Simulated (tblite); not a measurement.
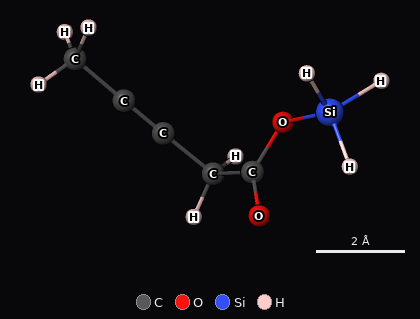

**Figure 1.** The starting structure (ball-and-stick view, seen at a tilt). Bond lengths as drawn: C–C 1.19 to 1.49 Å, C–H 1.09 to 1.14 Å, C–O 1.27 to 1.37 Å, H–Si 1.46 to 1.48 Å and O–Si 1.71 Å.

**C₅H₈O₂Si: geometry relaxation (part 1 of 4)**

The run: geometry relaxation of C₅H₈O₂Si, SMILES CC#CCC(=O)O[SiH3]. Method and program: GFN2-xTB geometry optimisation, gas phase (tblite 0.8.0).

It belongs to a series of runs on one base structure; here: H on C replaced by propynyl.

### Input
```
{"job": {"kind": "relax", "xc": "GFN2-xTB", "basis": "xTB"}, "charge": 0, "multiplicity": 1}
C      3.332700     0.778000     0.264000
C      2.146700    -0.124800     0.208300
C      1.205900    -0.860000     0.196800
C     -0.000500    -1.727300     0.153300
C     -1.137800    -0.952200    -0.377100
O     -1.672900    -1.216800    -1.502500
O     -1.654000     0.107700     0.324200
Si    -2.954900     1.120900    -0.139400
H      3.888400     0.684900     1.194100
H      2.973200     1.855100     0.218100
H      3.907500     0.609600    -0.653000
H     -0.180400    -2.036800     1.223300
H      0.275500    -2.601500    -0.458300
H     -3.788100     0.572900    -1.212300
H     -3.803200     1.309200     1.058700
H     -2.545600     2.490100    -0.509600
```

The first line tells a small driver script what to run in tblite; the rest is the geometry in Å.

Hardware: 1 CPU thread, shared host.

Command:
```bash
OMP_NUM_THREADS=1 python <driver script> task.json out
```

### What the program printed
```
step      E/eV     max force
  0    -670.20692    5.371
  1    -670.35607    5.390
  2    -670.57143    2.174
  3    -670.58267    2.360
  4    -670.64762    0.738
  5    -670.69093    0.638
  6    -670.72559    0.782
  7    -670.75470    0.557
  8    -670.77768    0.383
  9    -670.79673    0.353
 10    -670.81063    0.309
 11    -670.82089    0.254
 12    -670.82814    0.225
 13    -670.83309    0.223
 14    -670.83678    0.181
 15    -670.84011    0.136
 16    -670.84287    0.123
 17    -670.84491    0.107
 18    -670.84649    0.098
 19    -670.84786    0.092
 20    -670.84900    0.084
 21    -670.84986    0.090
 22    -670.85066    0.110
 23    -670.85168    0.118
 24    -670.85298    0.119
 25    -670.85425    0.109
 26    -670.85524    0.073
 27    -670.85608    0.068
 28    -670.85691    0.078
 29    -670.85767    0.085
 30    -670.85822    0.057
 31    -670.85858    0.050
 32    -670.85894    0.049
 33    -670.85943    0.070
 34    -670.86004    0.077
 35    -670.86059    0.060
 36    -670.86099    0.040
 37    -670.86132    0.046
 38    -670.86169    0.056
 39    -670.86215    0.066
 40    -670.86271    0.069
 41    -670.86335    0.072
 42    -670.86402    0.071
 43    -670.86461    0.056
 44    -670.86508    0.043
 45    -670.86547    0.041
 46    -670.86584    0.049
 47    -670.86616    0.050
 48    -670.86649    0.048
 49    -670.86689    0.059
 50    -670.86745    0.083
 51    -670.86814    0.176
 52    -670.86899    0.117
 53    -670.86988    0.082
 54    -670.87029    0.061
 55    -670.87097    0.068
 56    -670.87158    0.084
 57    -670.87200    0.095
 58    -670.87235    0.100
 59    -670.87267    0.058
 60    -670.87325    0.063
 61    -670.87362    0.085
 62    -670.87424    0.094
 63    -670.87471    0.068
 64    -670.87509    0.048
 65    -670.87530    0.037
 66    -670.87545    0.026
 67    -670.87555    0.028
 68    -670.87563    0.035
 69    -670.87569    0.023
 70    -670.87575    0.022
 71    -670.87581    0.022
 72    -670.87588    0.026
 73    -670.87596    0.032
 74    -670.87604    0.027
 75    -670.87612    0.022
 76    -670.87620    0.023
 77    -670.87630    0.029
 78    -670.87645    0.043
 79    -670.87662    0.043
 80    -670.87678    0.031
 81    -670.87693    0.034
 82    -670.87712    0.048
 83    -670.87740    0.057
 84    -670.87784    0.058
 85    -670.87843    0.068
 86    -670.87900    0.070
 87    -670.87945    0.058
 88    -670.87990    0.052
 89    -670.88010    0.109
 90    -670.88072    0.056
 91    -670.88101    0.034
 92    -670.88124    0.047
 93    -670.88136    0.046
 94    -670.88159    0.029
 95    -670.88186    0.040
 96    -670.88223    0.055
 97    -670.88257    0.058
 98    -670.88291    0.062
 99    -670.88324    0.061
100    -670.88357    0.068
101    -670.88399    0.075
102    -670.88459    0.074
103    -670.88527    0.042
104    -670.88547    0.029
105    -670.88566    0.034
106    -670.88576    0.061
107    -670.88584    0.085
108    -670.88595    0.024
109    -670.88604    0.052
110    -670.88611    0.034
111    -670.88619    0.018
112    -670.88627    0.036
113    -670.88632    0.026
114    -670.88635    0.021
115    -670.88638    0.019
116    -670.88642    0.029
117    -670.88646    0.031
118    -670.88651    0.044
119    -670.88657    0.046
120    -670.88663    0.033
121    -670.88668    0.023
122    -670.88672    0.014
123    -670.88676    0.013
124    -670.88679    0.016
125    -670.88681    0.014
126    -670.88682    0.009
```

### Trajectory as extended XYZ (Å, eV, eV/Å), 51 of the 127 frames kept, from step=0 to step=126
```
16
Properties=species:S:1:pos:R:3:forces:R:3 step=0 energy=-670.20692
C     3.3327    0.7780    0.2640   -1.6500   0.6180  -0.5730
C     2.1467   -0.1248    0.2083    1.4280   1.1520   0.3200
C     1.2059   -0.8600    0.1968   -0.9840  -0.4760  -0.0460
C    -0.0005   -1.7273    0.1533    1.4740   0.2030   1.4650
C    -1.1378   -0.9522   -0.3771   -3.5040   0.7410  -4.0030
O    -1.6729   -1.2168   -1.5025    2.0080   0.6800   3.7720
O    -1.6540    0.1077    0.3242    0.2860  -0.7620  -0.6550
Si   -2.9549    1.1209   -0.1394   -0.0050  -0.1620   0.1760
H     3.8884    0.6849    1.1941    0.0550  -0.3380  -0.2720
H     2.9732    1.8551    0.2181    0.2190  -1.1630   0.0460
H     3.9075    0.6096   -0.6530    0.1940  -0.0640   0.4940
H    -0.1804   -2.0368    1.2233   -0.0400   0.1560  -0.9050
H     0.2755   -2.6015   -0.4583   -0.5640   0.2910   0.0930
H    -3.7881    0.5729   -1.2123    0.2710  -0.0890   0.1420
H    -3.8032    1.3092    1.0587    0.4180  -0.3640  -0.0630
H    -2.5456    2.4901   -0.5096    0.3940  -0.4240   0.0090
16
Properties=species:S:1:pos:R:3:forces:R:3 step=3 energy=-670.58267
C     3.2997    0.7883    0.2532    0.0880   0.0960  -0.0500
C     2.1627   -0.1081    0.2180   -1.7470  -1.1880   0.1160
C     1.1987   -0.8555    0.1971    1.7580   1.5720   0.0920
C     0.0257   -1.7090    0.1774   -0.1970   0.2630   0.0050
C    -1.1741   -0.9282   -0.4000   -0.6240  -0.2620  -1.4680
O    -1.6576   -1.2196   -1.4842    0.6860   0.2200   1.3140
O    -1.6565    0.0977    0.3067   -0.1540   0.0600  -0.1350
Si   -2.9523    1.1155   -0.1321    0.0090  -0.0860   0.0080
H     3.8847    0.6742    1.1772   -0.1240  -0.2050  -0.3590
H     2.9742    1.8301    0.2184   -0.1640  -0.0630  -0.0290
H     3.9127    0.6082   -0.6357    0.1030  -0.0270   0.2660
H    -0.1841   -2.0338    1.2039   -0.1150   0.0440  -0.1230
H     0.2560   -2.5891   -0.4523   -0.4110   0.3640   0.1550
H    -3.7783    0.5688   -1.2078    0.2140  -0.1050   0.0970
H    -3.7887    1.2953    1.0582    0.2890  -0.3300   0.1080
H    -2.5305    2.4741   -0.5095    0.3900  -0.3510   0.0030
16
Properties=species:S:1:pos:R:3:forces:R:3 step=5 energy=-670.69093
C     3.2908    0.7874    0.2491    0.0510   0.0510  -0.0460
C     2.1542   -0.1053    0.2274    0.1830   0.2720   0.0480
C     1.2073   -0.8352    0.2004   -0.4270  -0.0950   0.0460
C     0.0263   -1.6825    0.1788   -0.2140   0.1440   0.0190
C    -1.1798   -0.9250   -0.4173    0.2640   0.2500   0.4270
O    -1.6470   -1.2243   -1.4735   -0.1760  -0.2640  -0.5530
O    -1.6672    0.1006    0.2955   -0.0060  -0.0120  -0.0510
Si   -2.9497    1.1099   -0.1286    0.0080  -0.0470  -0.0360
H     3.8770    0.6613    1.1555    0.0410  -0.1660   0.0630
H     2.9650    1.8231    0.2169   -0.1760   0.1090  -0.0360
H     3.9184    0.6061   -0.6191    0.1120  -0.0710  -0.0490
H    -0.1907   -2.0302    1.1948   -0.1080   0.1750  -0.0260
H     0.2324   -2.5678   -0.4431   -0.2070   0.2740   0.0120
H    -3.7658    0.5623   -1.2026    0.1040  -0.1280  -0.0010
H    -3.7714    1.2755    1.0638    0.1800  -0.2760   0.2010
H    -2.5074    2.4530   -0.5095    0.3700  -0.2160  -0.0190
16
Properties=species:S:1:pos:R:3:forces:R:3 step=8 energy=-670.77768
C     3.2859    0.7946    0.2402    0.0910  -0.0030   0.0820
C     2.1441   -0.0840    0.2430    0.0020   0.0310  -0.1600
C     1.1867   -0.8004    0.2115   -0.1730   0.0420   0.0420
C     0.0027   -1.6304    0.1855   -0.0430  -0.1700   0.0410
C    -1.1798   -0.9028   -0.4314   -0.1780  -0.1190  -0.1510
O    -1.6372   -1.2497   -1.4878   -0.0290   0.1480   0.0280
O    -1.6786    0.1029    0.2756    0.1240   0.0140   0.0600
Si   -2.9484    1.0980   -0.1270   -0.0630   0.0270  -0.0030
H     3.8720    0.6254    1.1362    0.0640   0.0990   0.2590
H     2.9346    1.8248    0.2104    0.1220   0.0400  -0.0060
H     3.9385    0.5954   -0.6052   -0.0830   0.0170  -0.2080
H    -0.2174   -2.0008    1.1854   -0.1870   0.2270   0.2450
H     0.1756   -2.5087   -0.4344    0.1180  -0.1010  -0.2200
H    -3.7381    0.5349   -1.1989   -0.0980  -0.1230  -0.1390
H    -3.7230    1.2115    1.0982    0.0800  -0.1480   0.1630
H    -2.4252    2.3983   -0.5127    0.2530   0.0190  -0.0340
16
Properties=species:S:1:pos:R:3:forces:R:3 step=10 energy=-670.81063
C     3.2937    0.7975    0.2426   -0.0670  -0.1000   0.0350
C     2.1369   -0.0760    0.2362   -0.1730  -0.1420  -0.1050
C     1.1665   -0.7831    0.2190    0.2050   0.2300   0.0170
C    -0.0136   -1.6258    0.1900    0.0990  -0.0650  -0.0140
C    -1.1878   -0.9009   -0.4398   -0.1410  -0.1340  -0.1110
O    -1.6396   -1.2505   -1.4990   -0.0410   0.2390   0.1320
O    -1.6731    0.1043    0.2730   -0.0490   0.0270  -0.0680
Si   -2.9524    1.0954   -0.1283    0.0260  -0.0220   0.0020
H     3.8759    0.6194    1.1511   -0.0930   0.1680  -0.0700
H     2.9318    1.8309    0.2075    0.2690  -0.1410   0.0360
H     3.9399    0.5924   -0.6173   -0.1940   0.0820   0.0830
H    -0.2417   -1.9712    1.2002   -0.1390   0.1290   0.0570
H     0.1641   -2.4932   -0.4472    0.1420  -0.1260  -0.0030
H    -3.7349    0.5153   -1.2076   -0.0340  -0.0090   0.0060
H    -3.6989    1.1758    1.1246    0.0980  -0.0820  -0.0040
H    -2.3745    2.3787   -0.5163    0.0920  -0.0540   0.0080
16
Properties=species:S:1:pos:R:3:forces:R:3 step=13 energy=-670.83309
C     3.2909    0.7902    0.2464   -0.0520   0.0110  -0.0270
C     2.1308   -0.0738    0.2228    0.0190   0.0250   0.0340
C     1.1534   -0.7666    0.2240   -0.1130  -0.0920  -0.0270
C    -0.0171   -1.6282    0.1903   -0.0590   0.0580  -0.0530
C    -1.1977   -0.9067   -0.4438    0.0890   0.0840   0.0300
O    -1.6515   -1.2316   -1.5057   -0.0730  -0.0070  -0.0950
O    -1.6725    0.1046    0.2670    0.0000  -0.0600   0.0490
Si   -2.9519    1.0918   -0.1309    0.0430  -0.0250  -0.0280
H     3.8701    0.6315    1.1563   -0.0360  -0.0130  -0.0280
H     2.9565    1.8253    0.2099    0.0460   0.0820   0.0290
H     3.9231    0.5970   -0.6192    0.0080  -0.0370   0.0050
H    -0.2690   -1.9396    1.2108   -0.0100   0.0190  -0.1330
H     0.1743   -2.4963   -0.4507    0.0860  -0.0180   0.2050
H    -3.7369    0.5042   -1.2106   -0.0050   0.0630   0.0780
H    -3.6743    1.1462    1.1393    0.0650  -0.0230  -0.0590
H    -2.3357    2.3608   -0.5173   -0.0090  -0.0680   0.0200
16
Properties=species:S:1:pos:R:3:forces:R:3 step=15 energy=-670.84011
C     3.2845    0.7882    0.2454    0.0230   0.0770  -0.0120
C     2.1257   -0.0734    0.2213    0.0020   0.0700   0.0370
C     1.1462   -0.7622    0.2239   -0.0570  -0.0460  -0.0300
C    -0.0213   -1.6222    0.1865   -0.0420  -0.0030  -0.0240
C    -1.1978   -0.9037   -0.4488   -0.0140   0.0300  -0.0980
O    -1.6588   -1.2238   -1.5103    0.0000  -0.0190  -0.0530
O    -1.6739    0.1007    0.2672    0.0530  -0.0490   0.0960
Si   -2.9478    1.0878   -0.1330    0.0400  -0.0200   0.0220
H     3.8638    0.6342    1.1525    0.0180  -0.0820   0.0670
H     2.9691    1.8276    0.2130   -0.0610   0.1210  -0.0010
H     3.9173    0.5960   -0.6167    0.0560  -0.0740  -0.0770
H    -0.2806   -1.9269    1.2038   -0.0310   0.0020  -0.0100
H     0.1827   -2.4980   -0.4351    0.0520  -0.0600   0.0940
H    -3.7371    0.5049   -1.2050   -0.0570   0.0310  -0.0010
H    -3.6588    1.1324    1.1399    0.0130   0.0060  -0.0030
H    -2.3210    2.3475   -0.5161    0.0050   0.0170  -0.0080
16
Properties=species:S:1:pos:R:3:forces:R:3 step=18 energy=-670.84649
C     3.2824    0.7939    0.2438    0.0130   0.0130   0.0100
C     2.1177   -0.0662    0.2230   -0.0360   0.0830   0.0110
C     1.1393   -0.7587    0.2202    0.0730   0.0630  -0.0190
C    -0.0276   -1.6201    0.1808    0.0650  -0.0330   0.0210
C    -1.1988   -0.9013   -0.4613    0.0000  -0.0860  -0.0080
O    -1.6663   -1.2157   -1.5214    0.0340   0.0370  -0.0230
O    -1.6700    0.0911    0.2754   -0.0060  -0.0380  -0.0560
Si   -2.9390    1.0818   -0.1326    0.0150  -0.0040   0.0220
H     3.8586    0.6291    1.1550   -0.0160  -0.0400  -0.0320
H     2.9760    1.8403    0.2155   -0.0240  -0.0350  -0.0220
H     3.9150    0.5882   -0.6207   -0.0260  -0.0050   0.0410
H    -0.2963   -1.9139    1.1980   -0.0410   0.0220   0.0370
H     0.1974   -2.5090   -0.4118   -0.0180  -0.0520  -0.0160
H    -3.7445    0.5096   -1.1999   -0.0220   0.0270   0.0100
H    -3.6442    1.1216    1.1409   -0.0180   0.0250   0.0390
H    -2.3075    2.3384   -0.5162    0.0070   0.0240  -0.0150
16
Properties=species:S:1:pos:R:3:forces:R:3 step=20 energy=-670.84900
C     3.2829    0.7981    0.2439   -0.0340  -0.0260   0.0090
C     2.1134   -0.0553    0.2249   -0.0360   0.0370  -0.0090
C     1.1403   -0.7552    0.2167   -0.0170  -0.0130  -0.0060
C    -0.0252   -1.6227    0.1799    0.0230  -0.0140   0.0100
C    -1.1986   -0.9065   -0.4668    0.0630  -0.0330   0.0450
O    -1.6664   -1.2106   -1.5289    0.0530  -0.0130  -0.0380
O    -1.6681    0.0837    0.2757   -0.0350  -0.0300  -0.0690
Si   -2.9342    1.0793   -0.1304   -0.0160   0.0200   0.0020
H     3.8561    0.6231    1.1550   -0.0070   0.0050  -0.0310
H     2.9758    1.8443    0.2146    0.0270  -0.0330  -0.0130
H     3.9130    0.5839   -0.6206   -0.0290   0.0240   0.0430
H    -0.3048   -1.9080    1.1987    0.0130   0.0370  -0.0080
H     0.2028   -2.5186   -0.4033   -0.0210   0.0020  -0.0010
H    -3.7502    0.5145   -1.1972    0.0150   0.0360   0.0440
H    -3.6410    1.1210    1.1438    0.0040   0.0230   0.0190
H    -2.3034    2.3381   -0.5174   -0.0040  -0.0220   0.0010
16
Properties=species:S:1:pos:R:3:forces:R:3 step=23 energy=-670.85168
C     3.2780    0.7997    0.2449   -0.0170   0.0030   0.0000
C     2.1018   -0.0402    0.2257   -0.0220  -0.0390  -0.0200
C     1.1384   -0.7523    0.2128   -0.0380  -0.0510   0.0040
C    -0.0220   -1.6252    0.1802   -0.0590  -0.0020  -0.0060
C    -1.1932   -0.9144   -0.4728   -0.0250   0.0440  -0.0660
O    -1.6558   -1.2089   -1.5403    0.0940  -0.0660  -0.0250
O    -1.6713    0.0725    0.2681   -0.0160   0.0030   0.0280
Si   -2.9309    1.0788   -0.1264   -0.0030   0.0060   0.0240
H     3.8523    0.6167    1.1516   -0.0020   0.0200   0.0430
H     2.9793    1.8458    0.2122    0.0300   0.0470   0.0130
H     3.9079    0.5818   -0.6158   -0.0040  -0.0030  -0.0440
H    -0.3123   -1.8956    1.1990    0.0460   0.0050   0.0270
H     0.2045   -2.5269   -0.3938    0.0080   0.0020   0.0040
H    -3.7541    0.5234   -1.1889   -0.0210   0.0100   0.0000
H    -3.6342    1.1210    1.1505    0.0210   0.0230   0.0100
H    -2.2960    2.3326   -0.5185    0.0070  -0.0010   0.0070
16
Properties=species:S:1:pos:R:3:forces:R:3 step=25 energy=-670.85425
C     3.2708    0.8009    0.2463    0.0160   0.0300  -0.0160
C     2.0862   -0.0278    0.2242    0.0280  -0.0640  -0.0100
C     1.1330   -0.7540    0.2089    0.0430   0.0100   0.0030
C    -0.0240   -1.6289    0.1802   -0.0350   0.0120   0.0150
C    -1.1876   -0.9196   -0.4829   -0.0730   0.0080  -0.0800
O    -1.6352   -1.2132   -1.5569    0.0600  -0.0120  -0.0230
O    -1.6770    0.0600    0.2609   -0.0080   0.0010   0.0240
Si   -2.9282    1.0793   -0.1203    0.0080  -0.0140   0.0110
H     3.8476    0.6125    1.1515   -0.0470   0.0190   0.0280
H     2.9871    1.8512    0.2108    0.0080   0.0400   0.0340
H     3.9009    0.5801   -0.6141   -0.0180  -0.0250  -0.0480
H    -0.3156   -1.8810    1.2020    0.0260  -0.0410   0.0520
H     0.2071   -2.5357   -0.3832   -0.0050  -0.0030   0.0100
H    -3.7602    0.5348   -1.1790   -0.0480  -0.0130  -0.0330
H    -3.6248    1.1240    1.1592    0.0230   0.0220   0.0240
H    -2.2877    2.3264   -0.5188    0.0210   0.0300   0.0090
```

Run time: the GFN2-xTB geometry optimisation behind this (16 atoms in its input) took 0.69 s on one thread of Arm Neoverse V2, with a peak memory of 0.18 GiB. The machine was shared with other jobs, which can slow a run.
